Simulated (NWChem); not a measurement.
**Single-point calculation of BH₃O₂**

System: BH₃O₂.
Method: revPBE/pcseg-1, RKS, dispersion D3(0) (NWChem 7.3.0).

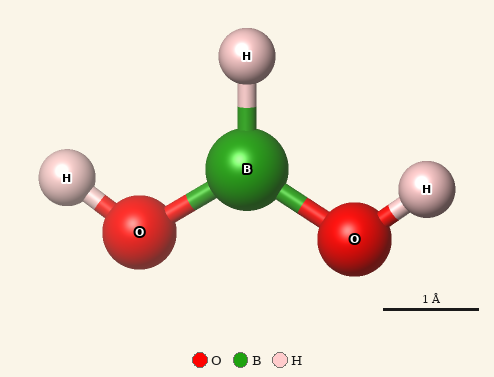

Figure 1. The structure as given in the input (ball-and-stick view, seen at a tilt).

Summary:

| quantity | value |
| --- | --- |
| outcome | converged |
| total energy | −177.109931 hartree |
| dispersion energy | −0.002672 hartree |
| basis functions | 57 |
| dipole moment | 2.16 D |
| hardware | 1 thread of Intel Xeon (Granite Rapids), 16 GiB of memory available, shared host |
| wall time | 3.3 s |
| peak memory | 0.12 GiB |

Input file:
```
echo
start bh3o2
memory total 2200 mb
charge 0
geometry noautosym nocenter noautoz
O    -2.112490    1.369610    2.066790
B    -2.930880    1.217830    3.137740
O    -3.396110    2.352800    3.716700
H    -1.819060    0.532740    1.704710
H    -3.229930    0.128060    3.554540
H    -3.967170    2.178000    4.465630
end
basis spherical bse
O library pcseg-1
B library pcseg-1
H library pcseg-1
end
dft
xc revpbe cpbe96
disp vdw 3
grid fine
convergence energy 1e-08
maxiter 100
mulliken
noprint "final vectors analysis"
end
task dft energy
```

Run as:
```bash
nwchem bh3o2.nw > bh3o2.out
```

The program's output:
```
============================== echo of input deck ==============================
echo
start bh3o2
memory total 2200 mb
charge 0
geometry noautosym nocenter noautoz
O    -2.112490    1.369610    2.066790
B    -2.930880    1.217830    3.137740
O    -3.396110    2.352800    3.716700
H    -1.819060    0.532740    1.704710
H    -3.229930    0.128060    3.554540
H    -3.967170    2.178000    4.465630
end
basis spherical bse
O library pcseg-1
B library pcseg-1
H library pcseg-1
end
dft
xc revpbe cpbe96
disp vdw 3
grid fine
convergence energy 1e-08
maxiter 100
mulliken
noprint "final vectors analysis"
end
task dft energy
================================================================================

             Northwest Computational Chemistry Package (NWChem) 7.3.0
             --------------------------------------------------------

           Job information
           ---------------

    nwchem branch   = 7.3.0
    use scalapack   = T
    input           = bh3o2.nw
    prefix          = bh3o2.
    data base       = ./bh3o2.db
    status          = startup
    nproc           =        1

           Memory information
           ------------------

    heap     =     72089594 doubles =      550.0 Mbytes
    stack    =     72089599 doubles =      550.0 Mbytes
    global   =    144179200 doubles =     1100.0 Mbytes (distinct from heap & stack)
    total    =    288358393 doubles =     2200.0 Mbytes
    verify   = yes
    hardfail = no

           Directory information
           ---------------------

  0 permanent = .
  0 scratch   = .

                                NWChem Input Module
                                -------------------

 Scaling coordinates for geometry "geometry" by  1.889725989
 (inverse scale =  0.529177249)

                             Geometry "geometry" -> ""
                             -------------------------

 Output coordinates in angstroms (scale by  1.889725989 to convert to a.u.)

  No.       Tag          Charge          X              Y              Z
 ---- ---------------- ---------- -------------- -------------- --------------
    1 O                    8.0000    -2.11249000     1.36961000     2.06679000
    2 B                    5.0000    -2.93088000     1.21783000     3.13774000
    3 O                    8.0000    -3.39611000     2.35280000     3.71670000
    4 H                    1.0000    -1.81906000     0.53274000     1.70471000
    5 H                    1.0000    -3.22993000     0.12806000     3.55454000
    6 H                    1.0000    -3.96717000     2.17800000     4.46563000

      Atomic Mass
      -----------

      O                 15.994910
      B                 11.009310
      H                  1.007825

 Effective nuclear repulsion energy (a.u.)      66.7051923699

            Nuclear Dipole moment (a.u.)
            ----------------------------
        X                 Y               Z
 ---------------- ---------------- ----------------
  -128.0088290418    73.1460584769   135.4583934504

            XYZ format geometry
            -------------------
     6
 geometry
 O                    -2.11249000     1.36961000     2.06679000
 B                    -2.93088000     1.21783000     3.13774000
 O                    -3.39611000     2.35280000     3.71670000
 H                    -1.81906000     0.53274000     1.70471000
 H                    -3.22993000     0.12806000     3.55454000
 H                    -3.96717000     2.17800000     4.46563000

 ==============================================================================
                                internuclear distances
 ------------------------------------------------------------------------------
       center one      |      center two      | atomic units |  angstroms
 ------------------------------------------------------------------------------
    2 B                |   1 O                |     2.56316  |     1.35637
    3 O                |   2 B                |     2.56320  |     1.35639
    4 H                |   1 O                |     1.81015  |     0.95789
    5 H                |   2 B                |     2.27612  |     1.20447
    6 H                |   3 O                |     1.81016  |     0.95789
 ------------------------------------------------------------------------------
                         number of included internuclear distances:          5
 ==============================================================================

 ==============================================================================
                                 internuclear angles
 ------------------------------------------------------------------------------
        center 1       |       center 2       |       center 3       |  degrees
 ------------------------------------------------------------------------------
    2 B                |   1 O                |   4 H                |   112.68
    1 O                |   2 B                |   3 O                |   116.77
    1 O                |   2 B                |   5 H                |   121.62
    3 O                |   2 B                |   5 H                |   121.62
    2 B                |   3 O                |   6 H                |   112.68
 ------------------------------------------------------------------------------
                            number of included internuclear angles:          5
 ==============================================================================

                      Basis "ao basis" -> "" (spherical)
                      -----
  [basis functions not shown]

 Summary of "ao basis" -> "" (spherical)
 ------------------------------------------------------------------------------
       Tag                 Description            Shells   Functions and Types
 ---------------- ------------------------------  ------  ---------------------
 O                          pcseg-1                  6       14   3s2p1d
 B                          pcseg-1                  6       14   3s2p1d
 H                          pcseg-1                  3        5   2s1p

  pbe96 is a nonlocal functional; adding pw91lda local functional.

                                 NWChem DFT Module
                                 -----------------

 Summary of "ao basis" -> "ao basis" (spherical)
 ------------------------------------------------------------------------------
       Tag                 Description            Shells   Functions and Types
 ---------------- ------------------------------  ------  ---------------------
 O                          pcseg-1                  6       14   3s2p1d
 B                          pcseg-1                  6       14   3s2p1d
 H                          pcseg-1                  3        5   2s1p

  Caching 1-el integrals
  itol2e modified to match energy
  convergence criterion.
  tol_rho modified to match energy
  convergence criterion.

            General Information
            -------------------
          SCF calculation type: DFT
          Wavefunction type:  closed shell.
          No. of atoms     :     6
          No. of electrons :    24
           Alpha electrons :    12
            Beta electrons :    12
          Charge           :     0
          Spin multiplicity:     1
          Use of symmetry is: off; symmetry adaption is: off
          Maximum number of iterations: 100
          AO basis - number of functions:    57
                     number of shells:    27
          Convergence on energy requested:  1.00D-08
          Convergence on density requested:  1.00D-05
          Convergence on gradient requested:  5.00D-04

              XC Information
              --------------
                        RevPBE Exchange Functional  1.000
            Perdew 1991 LDA Correlation Functional  1.000 local
           PerdewBurkeErnz. Correlation Functional  1.000 non-local

             Grid Information
             ----------------
          Grid used for XC integration:  fine
          Radial quadrature: Mura-Knowles
          Angular quadrature: Lebedev.
          Tag              B.-S. Rad. Rad. Pts. Rad. Cut. Ang. Pts.
          ---              ---------- --------- --------- ---------
          O                   0.60       70          10.0       590
          B                   0.85       70           8.0       590
          H                   0.35       60          11.0       590
          Grid pruning is: on
          Number of quadrature shells:   390
          Spatial weights used:  Erf1

          Convergence Information
          -----------------------
          Convergence aids based upon iterative change in
          total energy or number of iterations.
          Levelshifting, if invoked, occurs when the
          HOMO/LUMO gap drops below (HL_TOL):  1.00D-02
          DIIS, if invoked, will attempt to extrapolate
          using up to (NFOCK): 10 stored Fock matrices.

                    Damping( 0%)  Levelshifting(0.5)       DIIS
                  --------------- ------------------- ---------------
          dE  on:    start            ASAP                start
          dE off:    2 iters        100 iters           100 iters

      Screening Tolerance Information
      -------------------------------
          Density screening/tol_rho:  1.00D-11
          AO Gaussian exp screening on grid/accAOfunc:  18
          CD Gaussian exp screening on grid/accCDfunc:  20
          XC Gaussian exp screening on grid/accXCfunc:  20
          Schwarz screening/accCoul:  1.00D-09

      Dispersion Parameters
      ---------------------

             DFT-D3 Model
          s6 scale factor  :        1.000000000000
          s8 scale factor  :        1.010000000000
          sr6 scale factor :        0.923000000000
          sr8 scale factor :        1.000000000000
              vdW contrib  :       -0.002672220428

      Superposition of Atomic Density Guess
      -------------------------------------

 Sum of atomic energies:        -175.48960316

      Non-variational initial energy
      ------------------------------

 Total energy =    -176.604403
 1-e energy   =    -371.258072
 2-e energy   =     127.948477
 HOMO         =      -0.431432
 LUMO         =       0.066751

   Time after variat. SCF:      0.1

     ---------------------------------------------
      Total Density - Mulliken Population Analysis
     ---------------------------------------------

    Atom       Charge   Shell Charges
 -----------   ------   -------------------------------------------------------
    1 O    8     8.67   2.00  0.93  0.78  3.18  1.76  0.01
    2 B    5     4.35   2.00  0.67  0.29  1.15  0.13  0.11
    3 O    8     8.67   2.00  0.93  0.78  3.18  1.76  0.01
    4 H    1     0.62   0.53  0.04  0.05
    5 H    1     1.08   0.74  0.33  0.01
    6 H    1     0.62   0.53  0.04  0.05
   Time prior to 1st pass:      0.1

 Grid_pts file          = ./bh3o2.gridpts.0
 Record size in doubles =  12289        No. of grid_pts per rec  =   3070
 Max. records in memory =     84        Max. recs in file   = *********

           Memory utilization after 1st SCF pass:
           Heap Space remaining (MW):       37.50            37500042
          Stack Space remaining (MW):       72.09            72089124

   convergence    iter        energy       DeltaE   RMS-Dens  Diis-err    time
 ---------------- ----- ----------------- --------- --------- ---------  ------
 d= 0,ls=0.0,diis     1   -177.0188783966 -2.44D+02  2.64D-02  8.07D-01     0.4
 d= 0,ls=0.0,diis     2   -176.8675799121  1.51D-01  1.66D-02  2.50D+00     0.7
 d= 0,ls=0.0,diis     3   -177.1074160203 -2.40D-01  1.69D-03  2.67D-02     1.0
 d= 0,ls=0.0,diis     4   -177.1098432765 -2.43D-03  2.79D-04  8.78D-04     1.3
 d= 0,ls=0.0,diis     5   -177.1099309259 -8.76D-05  1.60D-05  2.16D-06     1.7
 d= 0,ls=0.0,diis     6   -177.1099311042 -1.78D-07  6.05D-06  1.92D-07     2.0
 d= 0,ls=0.0,diis     7   -177.1099311232 -1.91D-08  2.51D-06  2.93D-08     2.3
 d= 0,ls=0.0,diis     8   -177.1099311258 -2.59D-09  8.95D-07  8.32D-09     2.6

         Total DFT energy =     -177.109931125828
      One electron energy =     -374.332444538881
           Coulomb energy =      152.871951071649
    Exchange-Corr. energy =      -22.351957808107
 Nuclear repulsion energy =       66.705192369939

    Dispersion correction =       -0.002672220428

 Numeric. integr. density =       24.000000107283

     Total iterative time =      2.6s

     ---------------------------------------------
      Total Density - Mulliken Population Analysis
     ---------------------------------------------

    Atom       Charge   Shell Charges
 -----------   ------   -------------------------------------------------------
    1 O    8     8.29   1.99  0.91  0.79  2.98  1.60  0.01
    2 B    5     4.73   1.99  0.63  0.19  1.58  0.23  0.11
    3 O    8     8.29   1.99  0.91  0.79  2.98  1.60  0.01
    4 H    1     0.78   0.70  0.02  0.06
    5 H    1     1.13   0.79  0.34  0.01
    6 H    1     0.78   0.70  0.02  0.06

     -------------------------------------------
      Total Density - Lowdin Population Analysis
     -------------------------------------------

    Atom       Charge   Shell Charges
 -----------   ------   -------------------------------------------------------
    1 O    8     8.12   1.99  0.80  0.65  2.81  1.85  0.03
    2 B    5     4.98   1.98  0.46  0.30  1.47  0.53  0.24
    3 O    8     8.12   1.99  0.80  0.65  2.81  1.85  0.03
    4 H    1     0.85   0.57  0.14  0.14
    5 H    1     1.09   0.70  0.37  0.02
    6 H    1     0.85   0.57  0.14  0.14

 center of mass
 --------------
 x =  -5.31586701 y =   3.11274267 z =   5.61924458

 moments of inertia (a.u.)
 ------------------
         148.467525132295          36.530242893383          73.402876931839
          36.530242893383         151.562618532764         -46.319980214537
          73.402876931839         -46.319980214537         110.849199634349

     Multipole analysis of the density
     ---------------------------------

     L   x y z        total         alpha         beta         nuclear
     -   - - -        -----         -----         ----         -------
     0   0 0 0     -0.000000    -12.000000    -12.000000     24.000000

     1   1 0 0     -0.210838     63.898996     63.898996   -128.008829
     1   0 1 0     -0.768337    -36.957198    -36.957198     73.146058
     1   0 0 1      0.293732    -67.582331    -67.582331    135.458393

     2   2 0 0     -9.721430   -362.680591   -362.680591    715.639752
     2   1 1 0      1.898720    206.176668    206.176668   -410.454616
     2   1 0 1     -4.711963    380.081183    380.081183   -764.874329
     2   0 2 0    -18.396837   -137.312922   -137.312922    256.229007
     2   0 1 1     -1.406046   -219.963617   -219.963617    438.521189
     2   0 0 2     -7.683899   -413.431495   -413.431495    819.179091

 Task  times  cpu:        2.6s     wall:        2.6s
 Total times  cpu:        2.7s     wall:        2.7s
```

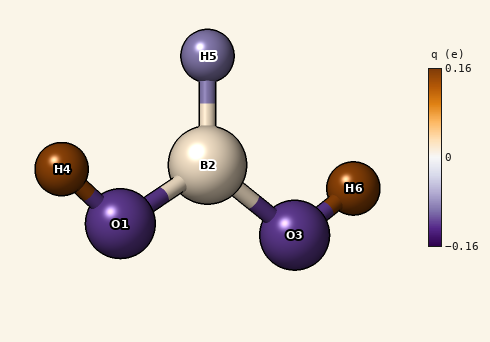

Figure 2. Löwdin charges, as the colour of each atom (ball-and-stick view, seen at a tilt; atoms are numbered from 1 in the order of the input). By element: O −0.12, B +0.02 and H −0.09 to +0.15 e.
